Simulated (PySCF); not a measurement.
## Geometry relaxation of AlF2 (charge +1)

The run: geometry relaxation of AlF2, charge +1, SMILES [F][Al]=[F+]. Method and program: PBE0-D3(BJ)/def2-SVP geometry optimisation, gas phase (PySCF 2.14.0).

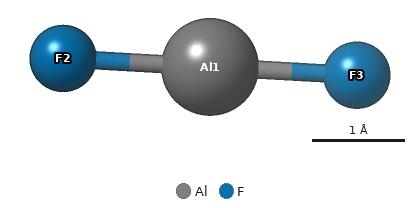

Figure 1. The starting structure (ball-and-stick view, seen at a tilt; atoms are numbered from 1 in the order of the input). Sticks mark near contacts. Bond lengths as drawn: Al–F 1.61 Å.

## Results in brief

- outcome: converged
- total energy: −441.352882 hartree
- point group: Dinfh
- hardware: 1 CPU thread, shared host
- wall time: 1.7 s
- peak memory: 0.46 GiB

## Input
```
{"job": {"xc": "PBE0", "basis": "def2-SVP", "d3": "d3bj", "grid": 1, "kind": "geom"}, "charge": 1, "multiplicity": 1}
Al     0.286476     0.475434    -0.019725
F      1.690953    -0.317927    -0.034606
F     -1.119026     1.267312    -0.004832
```

The first line tells a small driver script what to run in PySCF; the rest is the geometry in Å.

Launched with:
```bash
OMP_NUM_THREADS=1 python <driver script> task.json out
```

## What the program printed
```
step   0  E = -441.35272214  max force = 0.004624
step   1  E = -441.35286814  max force = 0.001116
step   2  E = -441.35288201  max force = 0.000181
optimisation converged
```

## Trajectory as extended XYZ (Å, eV, eV/Å), 3 frames, from step=0 to step=2
```
3
Properties=species:S:1:pos:R:3:forces:R:3 step=0 energy=-12009.81929
Al    0.2865    0.4754   -0.0197   -0.0067   0.0010   0.0001
F     1.6909   -0.3179   -0.0346   -0.2311   0.1138   0.0080
F    -1.1190    1.2673   -0.0048    0.2378  -0.1148  -0.0081
3
Properties=species:S:1:pos:R:3:forces:R:3 step=1 energy=-12009.82327
Al    0.2862    0.4751   -0.0197    0.0012  -0.0015   0.0000
F     1.6225   -0.4133    0.0080    0.0562  -0.0296  -0.0120
F    -1.0503    1.3630   -0.0474   -0.0574   0.0311   0.0120
3
Properties=species:S:1:pos:R:3:forces:R:3 step=2 energy=-12009.82364
Al    0.2862    0.4750   -0.0197   -0.0001  -0.0005   0.0000
F     1.6261   -0.4106   -0.0008    0.0093   0.0006  -0.0090
F    -1.0538    1.3604   -0.0386   -0.0092   0.0000   0.0090
```

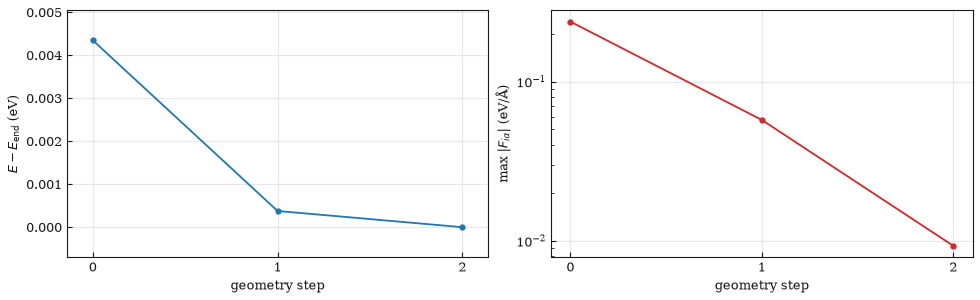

Figure 2. Progress of the relaxation, step by step (steps are counted from 0). The largest moves after the best rigid fit, 0.007 Å, are those of F2 and F3. Al stays in place. Among the contacts that change: Al1–F2 1.613 → 1.606 Å. After 2 geometry steps the energy has fallen by 0.004 eV. Largest force component: 0.24 eV/Å at the start, 0.0093 eV/Å at the end. (Atoms are counted from 1 in the order of the input.)

Hardware: one thread of Arm Neoverse V1. The machine was shared with other jobs.
